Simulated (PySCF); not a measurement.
C5H5BrOSi (SMILES C#C[SiH2]C(=C=O)CBr)

```xyz
13

C     2.7623   -0.7186   -0.7587
C     1.8694   -0.5892    0.0367
Si    0.4688   -0.4023    1.2317
C    -0.8121    0.5951    0.2302
C    -1.4424    1.5143    0.8842
O    -1.8944    2.3495    1.5557
C    -1.1212    0.1540   -1.1437
Br   -2.2757   -1.4753   -1.1775
H     3.5504   -0.8319   -1.4473
H    -0.0769   -1.7221    1.5582
H     0.8679    0.3760    2.4015
H    -0.2230   -0.1471   -1.6783
H    -1.6774    0.8982   -1.7103
```

Geometry: GFN2-xTB.

The calculation used CAM-B3LYP/def2-SVPD, SCF density, gas phase in PySCF 2.14.0.

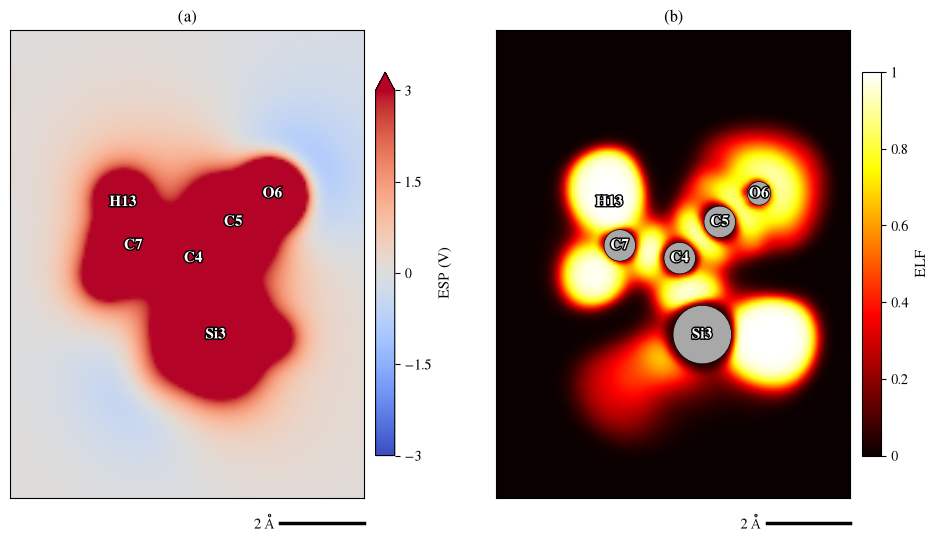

Figure 1. (a) electrostatic potential; (b) electron localisation function on the plane of atoms Si3, C4 and C5. Grey discs cover the atomic cores in the ELF map.

Interpret the plot.

Answer.
- Atoms in the plane: Si, C, O and H.
- C–O (1.16 Å): the ELF peaks at about 0.85 between the atoms: a short, multiple covalent bond.
- C–C (1.29 Å): the ELF peaks at about 0.90 between the atoms (a short, multiple covalent bond).
- C–Si (1.91 Å): the ELF peaks at about 0.95 between the atoms (a shared electron pair).
- The ELF also peaks beside O6, away from the bonds: lone-pair regions.
- In this plane, outside the dense part of the molecule, the potential is most negative (−0.8 V) near O6.

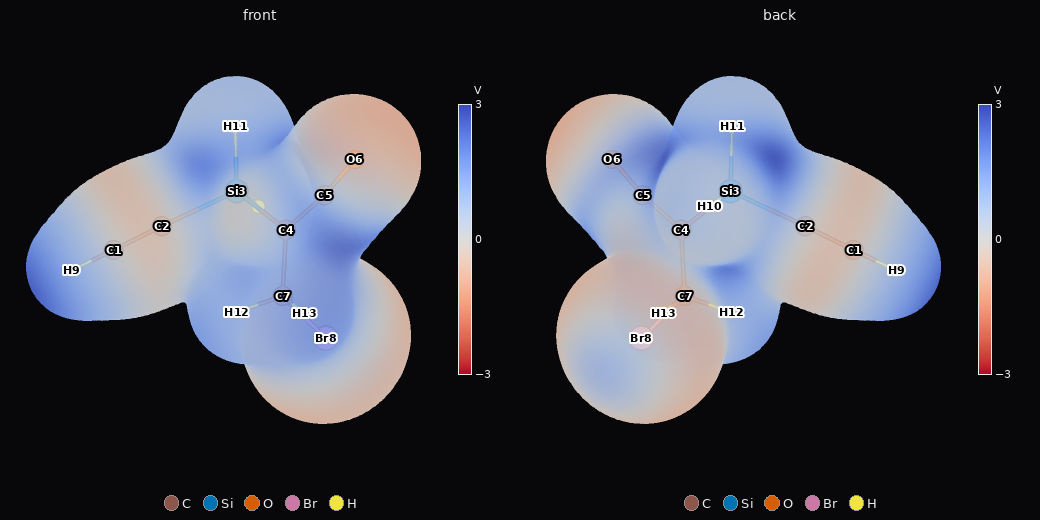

Figure 2. The molecular electrostatic potential painted on the density surface at 0.004 e/bohr³, seen from the front and from behind; the colour scale runs from red (negative) to blue (positive).

Where is the surface potential most negative and most positive?

Answer. The most negative region (about −0.8 V) lies over O6, the most positive (about +2.5 V) over Si3 and H9. Br8 shows a σ-hole: about +0.9 V at the tip opposite its bond, against about −0.5 V on its flanks.

What dipole moment does the calculation give?

Answer. Its dipole moment is 2.31 D.

Timing: the TDDFT CAM-B3LYP/def2-SVPD run behind this (13 atoms in its input) took 2.3 min of wall time on one thread of Arm Neoverse N1, with a peak memory of 0.99 GiB. The host was shared with other jobs, which can slow a run.
